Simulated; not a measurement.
System: CeMn (amorphous cell), 4 atoms in the cell.

```
Mn Ce
1.0
     4.18282    0.20973    0.41751
     0.87866    4.88267   -0.62673
    -0.65868   -0.94195    4.66468
Mn Ce
2 2
Cartesian
  4.2932 3.3990 0.0782
  2.1049 2.7745 1.0859
  2.8790 0.5830 2.7330
  0.6232 -0.6806 4.6421
```

Method: DFT with PBE, PAW plane waves, 5×4×4 k mesh, 420 eV cutoff, cold smearing of 0.21 eV.

What does the calculation give for the electronic structure?

It is a metal. The density of states at the Fermi level isn't well fixed here: it changes fast, and within 0.3 eV it runs from 8.1 to 20 per eV and cell. By projected weight, the states within 0.3 eV of the Fermi level are Ce 4f (55 %), Mn 3d (25 %) and Ce 5d (15 %). Over the range shown, the centre of the Ce 4f weight lies 0.6 eV above the Fermi level, and about 10 % of the shell is filled. The tallest peak in the window is at 0.8 eV; by projected weight it is Ce 4f (85 %).

The run is magnetic, with a net spin moment of 1.3 μB a cell, so time reversal doesn't pair the spinor levels. The run may have settled in a state above the lowest, so this need not be the ground state. Some starting moments didn't survive the run.

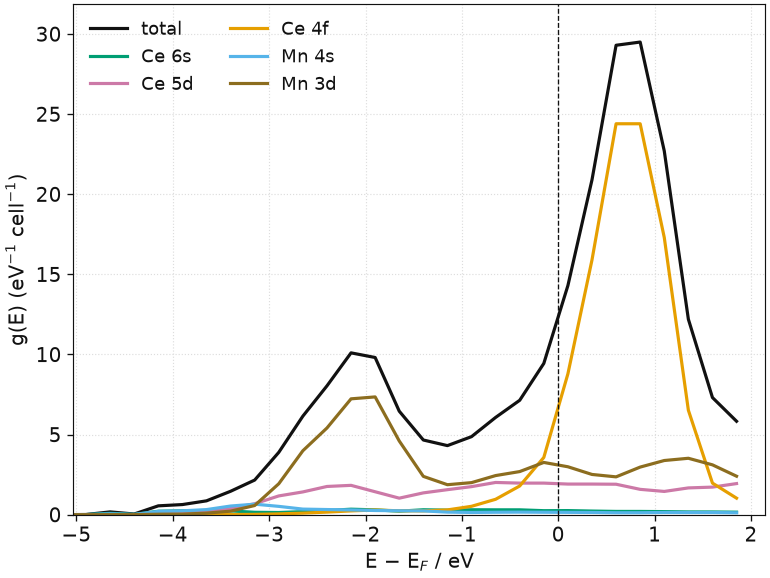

Density of states. Energies are counted from the Fermi level. The partial curves are projected on Löwdin-orthogonalised atomic shells.

Time and hardware: the run behind this (4 atoms in its input) took 2.9 min of wall time on 2 threads (processor not recorded). The program was a development build.
